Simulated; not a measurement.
# BaHfO₃: one crystal, several gaps

BaHfO₃ in the cubic space group Pm3̄m, with a = 4.120 Å. Every run used the same cell, in the unnamed code.

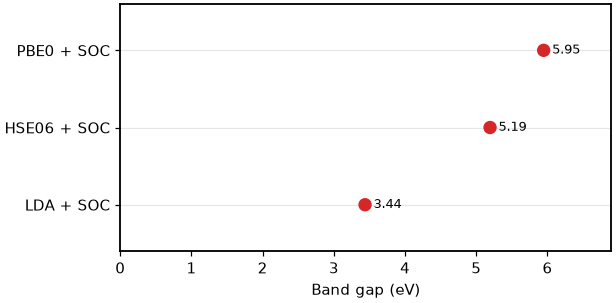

LDA + SOC gives the smallest gap, 3.44 eV, and PBE0 + SOC the largest, 5.95 eV.

Values given without a source come from calculations.

Measured cost of this study's runs, whether or not they are used above (unnamed code, LDA, spin-orbit, BaHfO3, 5 atoms, cutoff 420 eV), all on 1 × NVIDIA GB300 Max-Q (shared by up to 2 runs) with 16 threads of Arm Neoverse V2, shared host:

| run | k-mesh | dense mesh | runs | wall time |
| --- | --- | --- | --- | --- |
| SCF | 4×4×4 | – | 1 | 2.7 s |
| cell relaxation | 6×6×6 | – | 3 | 5.7 to 8.5 s each |
| SCF, dense-mesh levels and bands, from a saved state | 6×6×6 | 8×8×8 | 1 | 6.7 s |
| SCF and states at listed k-points, from a saved state | 6×6×6 | – | 1 | 16 s |

Each time is that of one step. Some steps read the files of earlier runs, which need not all be listed here.
